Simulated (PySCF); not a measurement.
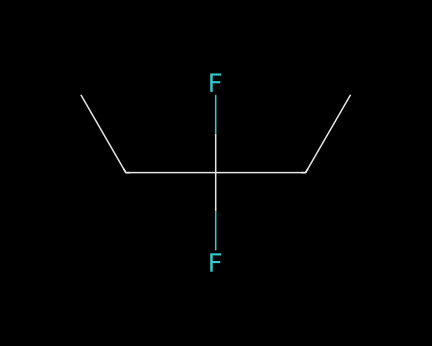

Figure made from data computed with PySCF.

Give its SMILES.

CCC(F)(F)CC

Give the formula, hydrogens included.

C5H10F2.

An optimisation with PBE0-D3(BJ)/def2-SVP gave a structure of which point group?

C1. Other conformers may differ.

The PBE0-D3(BJ)/def2-SVP geometry optimisation behind this (17 atoms in its input) took 66 s on one thread (processor not recorded).
